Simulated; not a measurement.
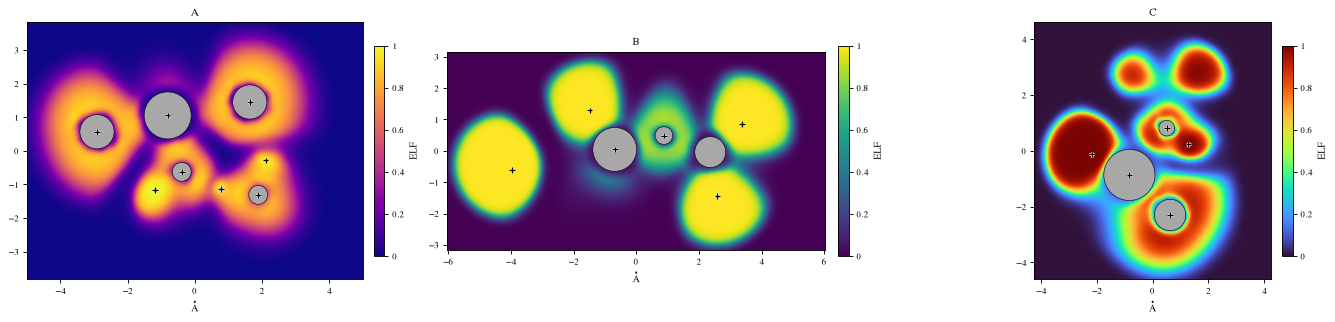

The ELF of 3 systems, each on a plane through atoms (crosses mark nuclei in the plane; grey discs cover the cores).

Computed with RKS PBE0-D4/def2-TZVPP.

System 1: ClH₃OSi···Cl···H₃O, the plane of atoms Cl5, Si1 and O7. A transition-state structure; geometry: PBE0-D4/def2-TZVP.

```xyz
11

Si   -0.2598    1.3243   -0.4168
Cl   -0.7555   -0.6859   -1.7727
H     0.6430    1.6581   -1.5224
H    -1.7132    1.5146   -0.4431
Cl    0.2285    2.9935    0.8599
H     0.4623   -1.0540    0.6429
O     0.3391    0.2093    0.7605
H     0.0211   -1.8636   -0.6413
O     0.4694   -2.1222    0.2687
H     0.7242    0.6898    1.5036
H    -0.1591   -2.6640    0.7607
```

System 2: CH₅GaOS, the plane of atoms O2, Ga1 and H6. The product side of a reaction path; geometry: PBE0-D4/def2-TZVP.

```xyz
9

Ga   -0.8604   -0.0711    1.7102
O     0.5963    0.0845    0.1425
C     0.4363   -0.2695   -1.2309
S    -0.8396    1.9091    2.2188
H     0.6592    1.0505    0.2591
H    -1.1886   -1.5764    1.6277
H     1.3462   -0.0333   -1.7847
H    -0.4153    0.2503   -1.6766
H     0.2657   -1.3440   -1.2659
```

System 3: H₆OSSi₂···H₂, the plane of atoms O3, Si1 and H5. The reactant side of a reaction path; geometry: PBE0-D4/def2-TZVP.

```yaml
atoms:
  - { symbol: Si, position_ang: [0.2084, 0.4442, 0.4755] }
  - { symbol: S, position_ang: [0.8378, -1.5825, 0.6986] }
  - { symbol: O, position_ang: [-0.5695, 0.7065, -0.9337] }
  - { symbol: Si, position_ang: [-1.5199, -0.0612, -2.0317] }
  - { symbol: H, position_ang: [1.3728, 1.3557, 0.5086] }
  - { symbol: H, position_ang: [-0.7033, 0.6697, 1.6208] }
  - { symbol: H, position_ang: [1.9814, 0.0839, 3.2926] }
  - { symbol: H, position_ang: [1.9954, 0.7141, 3.6933] }
  - { symbol: H, position_ang: [1.8135, -1.4916, -0.2213] }
  - { symbol: H, position_ang: [-0.7233, -1.0604, -2.7877] }
  - { symbol: H, position_ang: [-2.6501, -0.7458, -1.3529] }
  - { symbol: H, position_ang: [-2.0433, 0.9673, -2.9623] }
```

Match each panel to its system.

Answer. Panel A is system 1, ClH₃OSi···Cl···H₃O: the plane holds Si, Cl, H and O. O7···H6 (1.27 Å): the ELF peaks at about 0.90 between the atoms. Panel B is system 3, H₆OSSi₂···H₂: the plane holds Si, O and H. Si1···H7 (3.35 Å): the ELF dips to about 0 between them: a weak contact between the two molecules. Panel C is system 2, CH₅GaOS: the plane holds Ga, O, S and H. Ga–S (2.04 Å): the ELF peaks at about 0.75 in the valence shell of S, 0.9 Å from its nucleus, and is about 0.60 at the midpoint.

Run times: 3 timed runs behind this (PBE0-D4/def2-TZVPP; inputs of 9 to 12 atoms) took 3 to 8.5 s of wall time each, on 4 to 8 threads of Arm Neoverse V2 or Intel Xeon at 2.5 GHz. Launch command of the longest: `dft run in.yaml --threads 4 --pin off --events-out ev --progress --plain --max-ram 9574MiB`. The hosts were shared with other jobs. The program was a development build.
